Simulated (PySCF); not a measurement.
**C5H5NO2Si (SMILES N#C/C=C\C(=O)[SiH2]C=O): density, localisation and related maps**

| atom | x (Å) | y (Å) | z (Å) |
| --- | --- | --- | --- |
| N | 3.9078 | 0.7636 | 0.2913 |
| C | 3.0562 | -0.0028 | 0.2490 |
| C | 2.0589 | -0.9952 | 0.1686 |
| C | 0.7468 | -0.7309 | 0.2103 |
| C | 0.2132 | 0.6374 | 0.2979 |
| O | 0.7142 | 1.5229 | 0.9531 |
| Si | -1.4052 | 0.9478 | -0.7175 |
| C | -2.6596 | -0.2125 | 0.1742 |
| O | -2.4891 | -1.4038 | 0.2412 |
| H | 2.4313 | -2.0041 | 0.0385 |
| H | 0.0165 | -1.5218 | 0.1045 |
| H | -1.2159 | 0.4248 | -2.0683 |
| H | -1.8237 | 2.3380 | -0.6209 |
| H | -3.5522 | 0.2361 | 0.6560 |

Geometry: GFN2-xTB.

These are results of CAM-B3LYP/def2-SVPD, SCF density, gas phase in PySCF, not measurements.

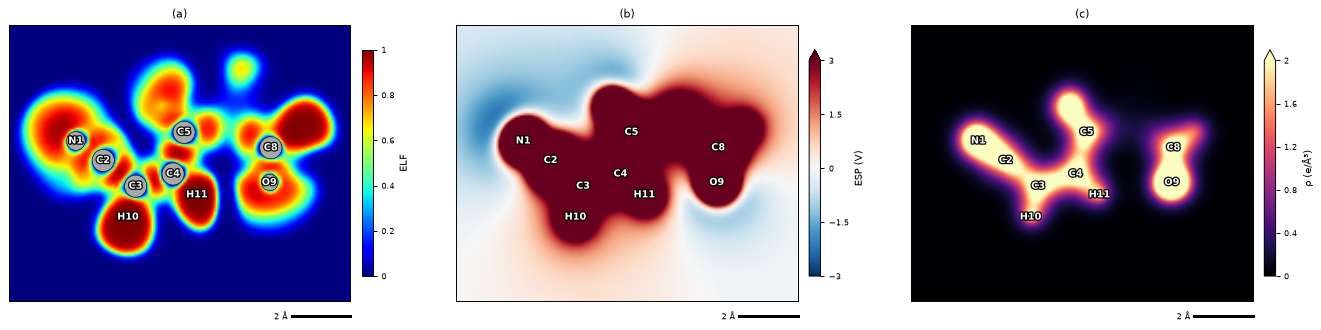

Figure 1. (a) electron localisation function; (b) electrostatic potential; (c) total electron density on the plane of atoms C3, C4 and H11. Grey discs cover the atomic cores in the ELF map.

Q: What does the map show?

A:
- The section cuts through N, C, O and H sites.
- C–N (1.15 Å): the density is about 3.6 e/Å³ at the midpoint; the ELF peaks at about 0.85 between the atoms: a multiple bond.
- C–O (1.21 Å): the density is about 3.4 e/Å³ at the midpoint; the ELF peaks at about 0.90 between the atoms; a short, multiple covalent bond.
- C–C (1.34 Å): ρ is about 2.3 e/Å³ halfway; the ELF peaks at about 0.95 between the atoms; a short, multiple covalent bond.
- C–H (1.08 Å): ρ at the midpoint is about 2 e/Å³; the ELF climbs to about 1 towards the hydrogen, as it does in any bond to H: an ordinary covalent bond to hydrogen.
- C–C (1.41 Å): ρ is about 2 e/Å³ halfway; the ELF peaks at about 0.95 between the atoms, as expected for a covalent bond.
- The ELF also peaks beside N1 and O6, away from the bonds: lone-pair regions.
- In this plane, outside the dense part of the molecule, the potential is most negative (−2.1 V) near N1.

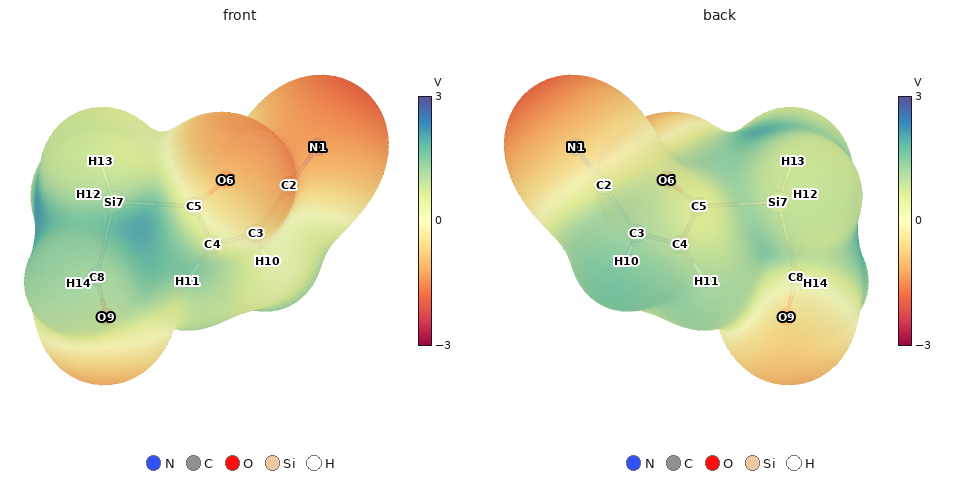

Figure 2. The electrostatic potential painted on the density surface at 0.002 e/bohr³, seen from the front and from behind; red is negative and blue positive.

Q: Which sites attract a positive test charge, and which a negative one?

A: A positive charge is drawn to the negative regions and a negative charge to the positive ones. The most negative region (about −1.8 V, or −42 kcal/mol for a unit charge) lies over N1, the most positive (about +2.1 V, or +48 kcal/mol for a unit charge) over Si7. N1 is a likely acceptor of a hydrogen bond.

Q: What dipole moment does the calculation give?

A: Its dipole moment is 4.65 D.

The TDDFT CAM-B3LYP/def2-SVPD run behind this (14 atoms in its input) took 43 s (wall time) on one thread of Intel Xeon 6975P-C, with a peak memory of 1.1 GiB. The host was shared, so the time is rough.
